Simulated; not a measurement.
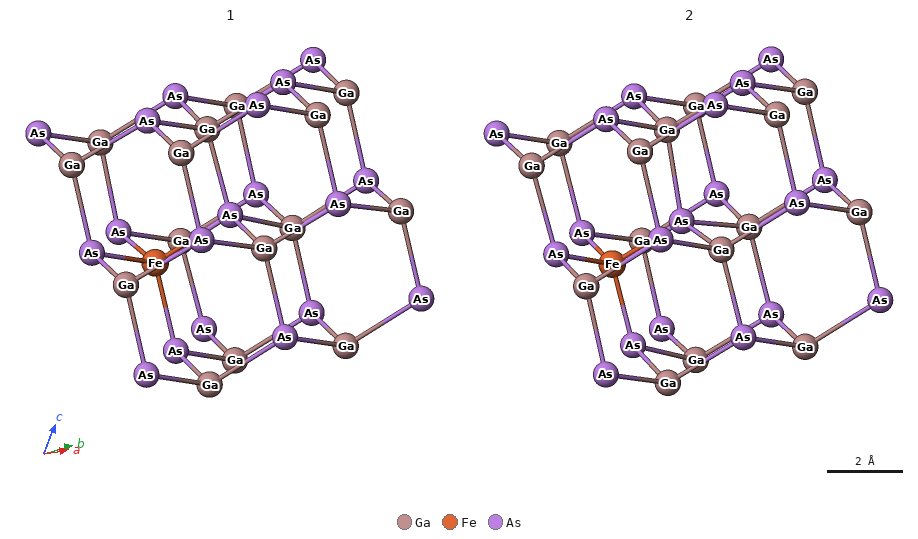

Two geometries of a defect cell of composition Ga₆₃FeAs₆₄ (cell charge +1), drawn at one scale. One is the start of a relaxation, the other its converged end. A ball-and-stick model of the atoms within 5.8 Å of the atom that moves most (axes of the cell of the calculation (origin shifted)), seen from a free direction.

Method: DFT, PBEsol, PAW, plane waves. Settings: plane-wave cutoff 420 eV; k-point mesh 1 × 1 × 1; mesh shifted by (0.25, 0.25, 0.25); no spin polarisation; atoms relaxed in a fixed cell; force threshold 0.03 eV/Å; at most 80 steps.

**Which of the two is the end point?**

Structure 2 is the relaxed one. The atoms of the start lie slightly off their symmetric places, so part of the fall in energy undoes that. The energy falls by 1.532 eV per cell of the calculation in 4 geometry steps. The largest force component goes from 1.4 to 0.0061 eV/Å. The largest move is that of an As atom, 0.27 Å along [−1 −1 −2]. By element the largest moves are As 0.27 Å, Ga 0.07 Å, Fe 0.07 Å. The lattice vectors keep their values. Some distances before and after: As–Fe 2.476 → 2.267 Å, As–Fe 2.451 → 2.267 Å, As–Ga 2.399 → 2.510 Å, As–Ga 2.363 → 2.446 Å. Bond angles that change, for instance: Ga–As–Ga 112.4° → 105.1°, As–Ga–As 106.6° → 113.5°, Ga–As–Ga 111.2° → 105.1°. The run took 14 s on 1 × NVIDIA GB200 with 8 threads of Arm Neoverse-V2, peak memory 3 GiB.

Limits of the set-up: an element that often carries a moment was run without spin polarisation; the cell is charged, on a uniform background, and energies carry no finite-size correction.
